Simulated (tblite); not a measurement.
# Geometry relaxation of PH$_{3}$

- system: PH$_{3}$ (phosphine (ph3)), SMILES P
- method: GFN2-xTB geometry optimisation, gas phase (tblite 0.8.0)

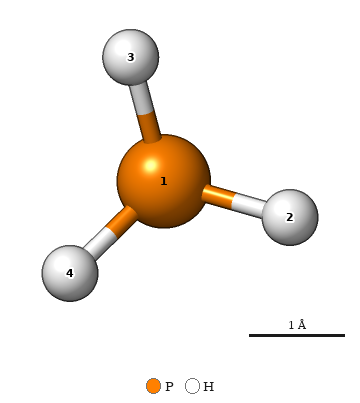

**Figure 1.** The structure as given in the input (ball-and-stick view, seen at an oblique angle; atoms are numbered from 1 in the order of the input). Bond lengths as drawn: H–P 1.45 to 1.47 Å.

The input
```
{"job": {"kind": "relax", "xc": "GFN2-xTB", "basis": "xTB"}, "charge": 0, "multiplicity": 1}
P     -0.003600    -0.004400     0.353900
H     -0.540200     1.271300    -0.145000
H      1.364100    -0.151900    -0.111800
H     -0.799800    -1.105500    -0.142800
```

The first line tells a small driver script what to run in tblite; the rest is the geometry in Å.

Launched with:
```bash
OMP_NUM_THREADS=1 python <driver script> task.json out
```

Log
```
step      E/eV     max force
  0    -108.80375    2.058
  1    -108.97676    1.760
  2    -109.58120    1.141
  3    -109.61278    0.670
  4    -109.63042    0.140
  5    -109.63114    0.019
  6    -109.63115    0.013
  7    -109.63116    0.011
  8    -109.63118    0.013
  9    -109.63119    0.010
```

Trajectory as extended XYZ (Å, eV, eV/Å), 10 frames, from step=0 to step=9
```
4
Properties=species:S:1:pos:R:3:forces:R:3 step=0 energy=-108.80375
P    -0.0036   -0.0044    0.3539   -0.0240   0.2760   2.0390
H    -0.5402    1.2713   -0.1450    0.6560  -1.5760  -0.6010
H     1.3641   -0.1519   -0.1118   -1.4740   0.1460  -0.7060
H    -0.7998   -1.1055   -0.1428    0.8430   1.1550  -0.7330
4
Properties=species:S:1:pos:R:3:forces:R:3 step=1 energy=-108.97676
P    -0.0040   -0.0004    0.3831   -0.0230   0.1510   1.7530
H    -0.5309    1.2488   -0.1536    0.5900  -1.4110  -0.5360
H     1.3431   -0.1498   -0.1219   -1.3660   0.1480  -0.6060
H    -0.7878   -1.0890   -0.1533    0.7990   1.1120  -0.6110
4
Properties=species:S:1:pos:R:3:forces:R:3 step=2 energy=-109.58120
P    -0.0066    0.0170    0.5823    0.0540  -0.4360  -1.0530
H    -0.4639    1.0886   -0.2144    0.1390  -0.3280   0.1800
H     1.1882   -0.1330   -0.1908   -0.6010   0.1150   0.3770
H    -0.6972   -0.9630   -0.2227    0.4080   0.6490   0.4960
4
Properties=species:S:1:pos:R:3:forces:R:3 step=3 energy=-109.61278
P    -0.0059    0.0115    0.5722    0.0230  -0.2680  -0.6140
H    -0.4604    1.0802   -0.2133    0.0920  -0.2270   0.1000
H     1.1762   -0.1310   -0.1872   -0.3800   0.0710   0.2170
H    -0.6895   -0.9511   -0.2175    0.2650   0.4240   0.2980
4
Properties=species:S:1:pos:R:3:forces:R:3 step=4 energy=-109.63042
P    -0.0052    0.0026    0.5638   -0.0060   0.0770   0.1170
H    -0.4514    1.0586   -0.2141   -0.0190   0.0170  -0.0080
H     1.1491   -0.1270   -0.1841    0.0980  -0.0110  -0.0430
H    -0.6720   -0.9247   -0.2113   -0.0740  -0.0830  -0.0670
4
Properties=species:S:1:pos:R:3:forces:R:3 step=5 energy=-109.63114
P    -0.0053    0.0044    0.5650    0.0020  -0.0020  -0.0160
H    -0.4530    1.0621   -0.2138   -0.0010  -0.0190   0.0040
H     1.1541   -0.1276   -0.1845    0.0040   0.0050   0.0060
H    -0.6753   -0.9293   -0.2124   -0.0050   0.0170   0.0060
4
Properties=species:S:1:pos:R:3:forces:R:3 step=6 energy=-109.63115
P    -0.0053    0.0043    0.5647    0.0030   0.0000  -0.0020
H    -0.4529    1.0616   -0.2137   -0.0040  -0.0120   0.0000
H     1.1539   -0.1275   -0.1844    0.0100   0.0030   0.0020
H    -0.6752   -0.9289   -0.2123   -0.0090   0.0090  -0.0010
4
Properties=species:S:1:pos:R:3:forces:R:3 step=7 energy=-109.63116
P    -0.0052    0.0043    0.5646    0.0050  -0.0010   0.0060
H    -0.4530    1.0611   -0.2137   -0.0050  -0.0060  -0.0030
H     1.1541   -0.1274   -0.1843    0.0100   0.0030   0.0010
H    -0.6754   -0.9284   -0.2122   -0.0100   0.0040  -0.0030
4
Properties=species:S:1:pos:R:3:forces:R:3 step=8 energy=-109.63118
P    -0.0049    0.0042    0.5645    0.0060  -0.0040   0.0110
H    -0.4532    1.0603   -0.2138   -0.0050   0.0030  -0.0060
H     1.1546   -0.1272   -0.1842    0.0070   0.0010  -0.0010
H    -0.6760   -0.9278   -0.2123   -0.0080   0.0000  -0.0040
4
Properties=species:S:1:pos:R:3:forces:R:3 step=9 energy=-109.63119
P    -0.0047    0.0041    0.5646    0.0040  -0.0040   0.0080
H    -0.4535    1.0598   -0.2139   -0.0030   0.0050  -0.0050
H     1.1552   -0.1270   -0.1841    0.0030   0.0000  -0.0010
H    -0.6765   -0.9274   -0.2123   -0.0030  -0.0010  -0.0020
```

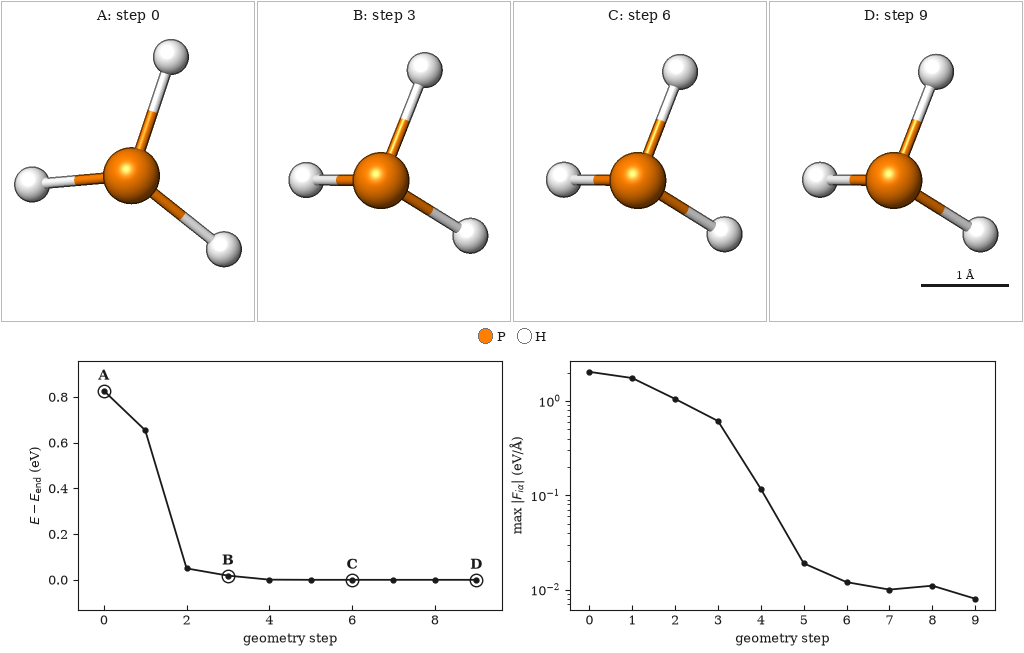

**Figure 2.** Frames of the relaxation (ball-and-stick view, seen at a tilt) above the curves, on which the letters mark them (steps are counted from 0).

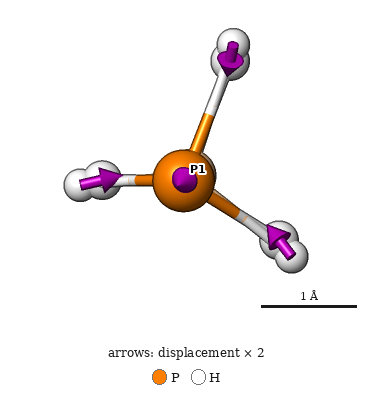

**Figure 3.** Start (faint) and end (solid) with the displacements as pink arrows, magnified 2 times (ball-and-stick view, seen at a tilt). The two geometries are laid on each other by the best rigid fit. Over 9 geometry steps the energy falls by 0.827 eV. The largest force component goes from 2 to 0.008 eV/Å. The atom that moves furthest after the best rigid fit is H2 (0.24 Å). By element the largest moves are H 0.24 Å, P 0.21 Å. Distances before and after: P1–H2 1.471 → 1.386 Å, P1–H3 1.452 → 1.387 Å. Among the angles that change: H2–P1–H4 110.0° → 92.3°, H2–P1–H3 108.8° → 92.3°. (Atoms are counted from 1 in the order of the input.)

Results in brief

| quantity | value |
| --- | --- |
| outcome | converged |
| total energy | −109.6312 eV |
| hardware | 1 CPU thread, shared host |
| peak memory | 0.19 GiB |

The GFN2-xTB geometry optimisation behind this (4 atoms in its input) took 0.02 s on one thread of Arm Neoverse V1. The machine was shared, so the time is rough.
